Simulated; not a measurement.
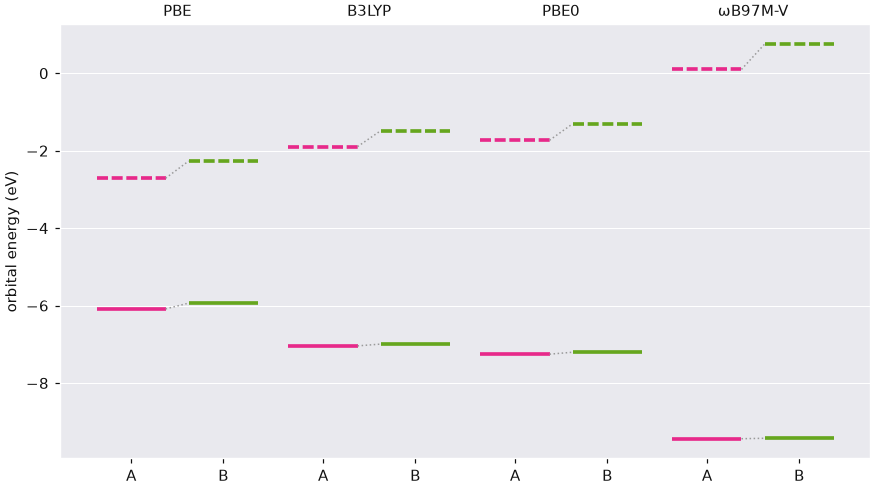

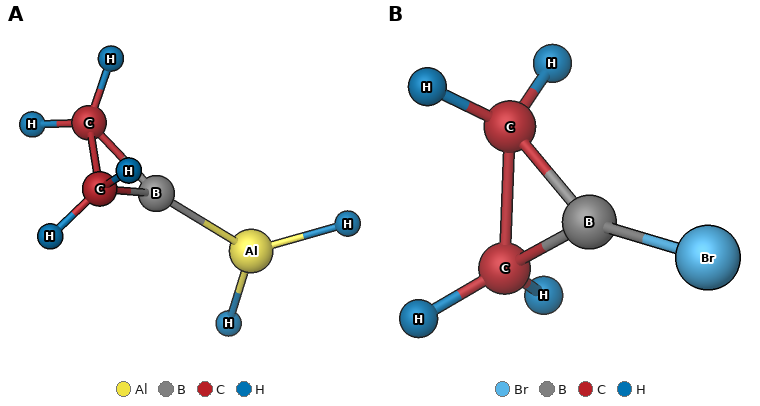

One change: A, C₂H₆AlB (SMILES [AlH2][B]1CC1), becomes B, C₂H₄BBr (SMILES BrB1CC1). AlH₂ on B is replaced by Br. HOMO (solid) and LUMO (dashed) computed in def2-TZVPP at PBE0-D4/def2-TZVP geometries, both minima by their frequencies, gas phase. Empty levels above zero depend strongly on the basis.

> What does the change do to HOMO and LUMO?

PBE: the HOMO rises by 0.15 eV, the LUMO rises by 0.44 eV, and the separation goes from 3.38 to 3.67 eV. B3LYP: the HOMO rises by 0.05 eV, the LUMO rises by 0.41 eV, and the separation goes from 5.15 to 5.51 eV. PBE0: the HOMO rises by 0.05 eV, the LUMO rises by 0.42 eV, and the separation goes from 5.52 to 5.90 eV. ωB97M-V: the HOMO hardly moves, the LUMO rises by 0.65 eV, and the separation goes from 9.54 to 10.18 eV.

> Do the functionals agree on the effect?

They agree on the direction for both levels; the HOMO shift lies between 0.01 and 0.15 eV and the LUMO shift between 0.41 and 0.65 eV, while the separations themselves differ by up to 6.5 eV between functionals.
